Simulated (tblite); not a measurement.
# C2H4B2O (SMILES BOBC#C): GFN2-xTB

Aim: a geometry optimisation of C2H4B2O. 

The results are computed with tblite 0.8.0.

13 further runs of the same task are left out: 13 set aside as unsound or not needed.

**1. Starting point**

The species is C2H4B2O (9 atoms), meant as a singlet with charge 0. SMILES: `BOBC#C`. The shape is that of a GFN2-xTB optimisation. This is one conformer, not always the lowest. The run starts from this shape.

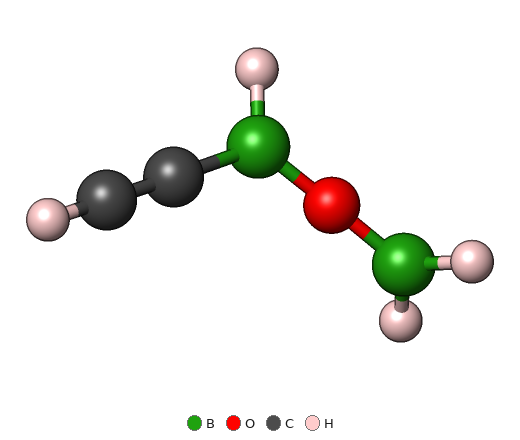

The structure, seen from a chosen angle (boron green, oxygen red, carbon dark grey, hydrogen pink).

**2. A geometry optimisation at GFN2-xTB**

molecule.xyz

```xyz
9
start geometry
B      1.194710     0.303690    -1.678020
O      0.798300    -0.098050    -0.514210
B      0.380740    -0.488800     0.655740
C     -1.019350    -0.119200     1.148500
C     -2.118810     0.164750     1.545460
H      1.752170     1.339870    -1.777810
H      1.003000    -0.375450    -2.624850
H      1.088270    -1.136960     1.346530
H     -3.079030     0.410130     1.898670
```

job.py

```python
import json
import numpy as np
from tblite.interface import Calculator
from tblite.interface import symbols_to_numbers
from scipy.optimize import minimize

symbols = list(map(str, np.loadtxt("molecule.xyz", skiprows=2, usecols=0, dtype=str, ndmin=1)))
numbers = np.array(symbols_to_numbers(symbols))
positions = np.loadtxt("molecule.xyz", skiprows=2, usecols=(1, 2, 3), ndmin=2) / 0.529177210903

calculator = Calculator("GFN2-xTB", numbers, positions, charge=0, uhf=0)
calculator.set("verbosity", 0)
calculator.set("accuracy", 0.01)
last, frames, energies, grads = [None], [], [], []

def fun(x):
    calculator.update(x.reshape(-1, 3))
    last[0] = calculator.singlepoint(last[0])
    return float(last[0].get('energy')), last[0].get('gradient').ravel()

def show(x):
    e, g = fun(x)
    frames.append(x.reshape(-1, 3).tolist())
    energies.append(e)
    grads.append(g.reshape(-1, 3).tolist())
    print(f"{len(energies) - 1:4d} {e:16.9f} {np.abs(g).max():12.3e} {np.linalg.norm(g):12.3e}")

print("step      energy/Eh       max grad     grad norm")
show(positions.ravel())
opt = minimize(fun, positions.ravel(), jac=True, method="BFGS", callback=show, options={"gtol": 3e-05, "maxiter": 500})
print("converged:", opt.success, "-", opt.message)
fun(opt.x)
result = last[0]
final = opt.x.reshape(-1, 3)
print("final geometry (angstrom)")
for s, p in zip(symbols, final * 0.529177210903):
    print(f"{s:<2} {p[0]:12.6f} {p[1]:12.6f} {p[2]:12.6f}")
print(f"Energy: {result.get('energy') * 2625.4996:.8f} kJ/mol")
eps = np.atleast_2d(result.get("orbital-energies")) * 27.211386
occ = np.atleast_2d(result.get("orbital-occupations"))
filled = occ.sum(axis=0) if eps.shape[0] == 1 else occ[0]
homo = np.nonzero(filled > 0.5)[0].max()
print("  MO   occupation   energy/eV")
for i in range(max(0, homo - 4), min(eps.shape[1], homo + 5)):
    print(f"{i + 1:4d} {filled[i]:10.4f} {eps[0, i]:12.4f}")
mu = result.get("dipole") * 2.541746
print(f"Dipole moment: {np.linalg.norm(mu):.4f} D, components " + " ".join(f"{c:.4f}" for c in mu))
q = result.get("charges")
print("Charges:", " ".join(f"{s}{i + 1}={c:+.4f}" for i, (s, c) in enumerate(zip(symbols, q))))
out = {k: np.asarray(result.get(k)).tolist() for k in ("energy", "gradient", "charges", "dipole", "orbital-energies", "orbital-occupations")}
out.update(symbols=symbols, positions=(positions * 0.529177210903).tolist(), final=final.tolist(), frames=frames, step_energies=energies, grads=grads, success=bool(opt.success))
json.dump(out, open("results.json", "w"))
```

On the command line:

```sh
$ python job.py
```

Log:

```text
step      energy/Eh       max grad     grad norm
   0    -12.871266608    1.400e-04    2.264e-04
   1    -12.871266647    1.175e-04    1.980e-04
   2    -12.871266704    7.891e-05    1.345e-04
   3    -12.871266745    7.054e-05    1.505e-04
   4    -12.871266774    6.712e-05    1.344e-04
   5    -12.871266803    4.139e-05    1.036e-04
   6    -12.871266821    5.546e-05    1.039e-04
   7    -12.871266845    6.449e-05    1.311e-04
   8    -12.871266883    7.911e-05    1.638e-04
   9    -12.871266930    8.704e-05    1.614e-04
  10    -12.871266966    6.243e-05    1.143e-04
  11    -12.871266983    2.959e-05    8.263e-05
converged: True - Optimization terminated successfully.
final geometry (angstrom)
B      1.194777     0.303823    -1.677929
O      0.797169    -0.095969    -0.513906
B      0.380488    -0.488964     0.655597
C     -1.019638    -0.120463     1.148849
C     -2.118710     0.164732     1.546030
H      1.752808     1.339695    -1.778398
H      1.003524    -0.376276    -2.624157
H      1.088697    -1.137151     1.345499
H     -3.079115     0.410552     1.898425
Energy: -33793.50631598 kJ/mol
  MO   occupation   energy/eV
   8     2.0000     -12.8532
   9     2.0000     -11.6410
  10     2.0000     -11.5105
  11     2.0000     -11.1464
  12     2.0000     -11.0611
  13     0.0000      -6.3239
  14     0.0000      -5.4805
  15     0.0000      -4.2983
  16     0.0000      -2.4617
Dipole moment: 0.2664 D, components -0.2363 0.0467 0.1138
Charges: B1=+0.2972 O2=-0.2292 B3=+0.3081 C4=-0.1004 C5=-0.0837 H6=-0.0927 H7=-0.0926 H8=-0.0797 H9=+0.0730
```

It took 1.4 s on 1 thread of Intel Xeon at 2.50GHz (Skylake/Cascade Lake), shared host; peak memory 0.081 GiB.

Steps, from the record of the run:

```csv
step,energy from the first frame kept (eV),largest force (eV/Å)
0,0.0000,0.0080
1,0.0000,0.0071
2,0.0000,0.0053
3,0.0000,0.0038
4,0.0000,0.0040
5,0.0000,0.0025
6,0.0000,0.0030
7,0.0000,0.0038
8,0.0000,0.0043
9,0.0000,0.0049
10,0.0000,0.0040
11,0.0000,0.0022
```

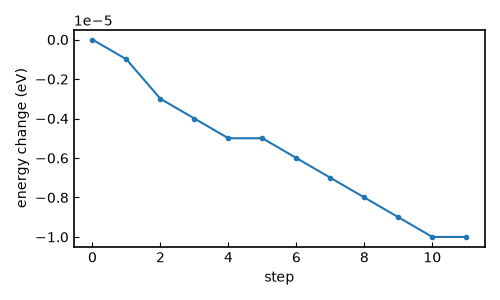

Energy along the run.

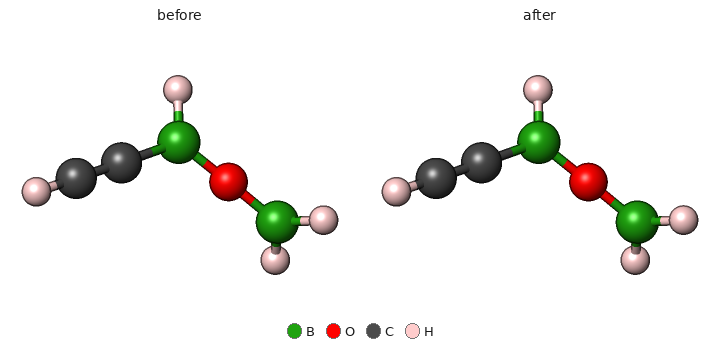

Before and after, at one scale.

After the run. Bond lengths: B1–O2 1.293 Å, O2–B3 1.302 Å, B3–C4 1.530 Å, C4–C5 1.203 Å, B1–H6 1.181 Å, B1–H7 1.181 Å, B3–H8 1.182 Å, C5–H9 1.052 Å. Angles: B1–O2–B3 179.2°, O2–B3–C4 120.7°, B3–C4–C5 179.5°, O2–B1–H6 119.5°, O2–B1–H7 119.6°, O2–B3–H8 119.9°, C4–B3–H8 119.5°, C4–C5–H9 179.7°, H6–B1–H7 120.9°.

**3. Outcome**

At GFN2-xTB:

| quantity | value |
| --- | --- |
| total energy at the end | -12.87127 Eh |
| dipole moment | 0.27 D |
| HOMO energy | -11.06 eV |
| LUMO energy | -6.32 eV |
| HOMO–LUMO gap | 4.74 eV |

In words: At the final geometry: Bond lengths: B1–O2 1.293 Å, O2–B3 1.302 Å, B3–C4 1.530 Å, C4–C5 1.203 Å, B1–H6 1.181 Å, B1–H7 1.181 Å, B3–H8 1.182 Å, C5–H9 1.052 Å. Angles: B1–O2–B3 179.2°, O2–B3–C4 120.7°, B3–C4–C5 179.5°, O2–B1–H6 119.5°, O2–B1–H7 119.6°, O2–B3–H8 119.9°, C4–B3–H8 119.5°, C4–C5–H9 179.7°, H6–B1–H7 120.9°. The optimisation took 11 steps and changed the energy by -0.000 eV.
